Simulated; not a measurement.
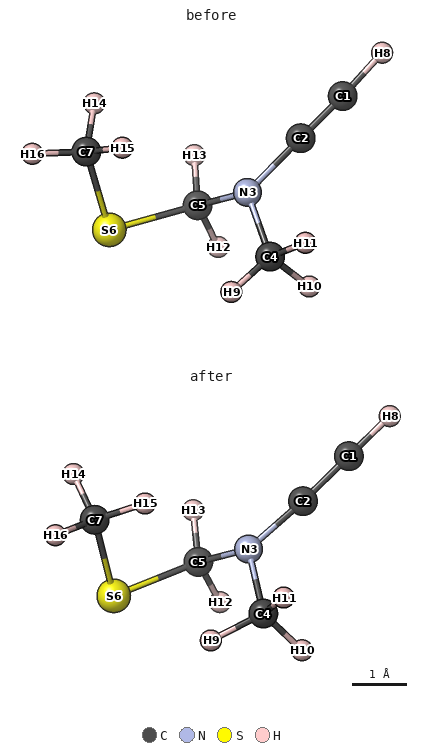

The structure of C₅H₉NS before (top) and after (bottom) a relaxation, at one scale.

A ball-and-stick model, seen from a free direction.

The run prepares the start of a later molecular dynamics calculation, from a guessed geometry.

Computed with RKS LDA/STO-3G.

The input:
```yaml
crystal:
  periodic: [false, false, false]
  atoms:
    - { symbol: C, position_ang: [-2.4118, 1.5493, 0.6236] }
    - { symbol: C, position_ang: [-1.6114, 0.7805, 0.3791] }
    - { symbol: "N", position_ang: [-0.5942, -0.2067, 0.0748] }
    - { symbol: C, position_ang: [-1.0116, -1.5375, -0.1655] }
    - { symbol: C, position_ang: [0.5919, -0.1453, 0.966] }
    - { symbol: S, position_ang: [2.123, -0.6086, 0.1383] }
    - { symbol: C, position_ang: [2.1647, 0.6457, -1.1465] }
    - { symbol: H, position_ang: [-3.1792, 2.3324, 0.8047] }
    - { symbol: H, position_ang: [-0.2998, -2.2001, -0.4924] }
    - { symbol: H, position_ang: [-1.5041, -1.981, 0.7756] }
    - { symbol: H, position_ang: [-1.8821, -1.515, -0.9033] }
    - { symbol: H, position_ang: [0.4624, -0.7817, 1.8695] }
    - { symbol: H, position_ang: [0.6865, 0.9059, 1.3496] }
    - { symbol: H, position_ang: [2.0633, 1.6538, -0.6909] }
    - { symbol: H, position_ang: [1.3033, 0.4881, -1.8395] }
    - { symbol: H, position_ang: [3.0762, 0.5975, -1.6988] }
basis:
  gaussian: { orbitals: STO-3G }
hamiltonian:
  xc: lda
relax:
  f_tol: 0.02
  max_steps: 40
output:
  orbitals: {}
```

Launched with:
```bash
dft run input.yaml --threads 1 --pin off --max-ram 2048MiB --backend cpu --events-out ev --progress --plain --runs-dir out
```

**Describe what moved and what it gained.**

After 10 geometry steps the energy has fallen by 106.2 kJ/mol. Largest force component: 10 eV/Å at the start, 0.019 eV/Å at the end. H16 moves most after the best rigid fit: 0.74 Å. By element the largest moves are H 0.74 Å, C 0.21 Å, N 0.16 Å, S 0.15 Å. Near-neighbour distances that change, for instance: C4–H9 1.026 → 1.111 Å, C1–C2 1.136 → 1.215 Å, C2–N3 1.450 → 1.375 Å, N3–C4 1.415 → 1.485 Å. Among the angles between lasting bonds that change: N3–C4–H9 117.2° → 104.6°, H10–C4–H11 102.1° → 109.5°, C5–S6–C7 99.7° → 95.3°. Among other motions, groups turn about S6–C7 by about 25°. The run took roughly 30 core-seconds on a shared host.

Limits of the set-up: STO-3G is a minimal basis, so the numbers are rough.
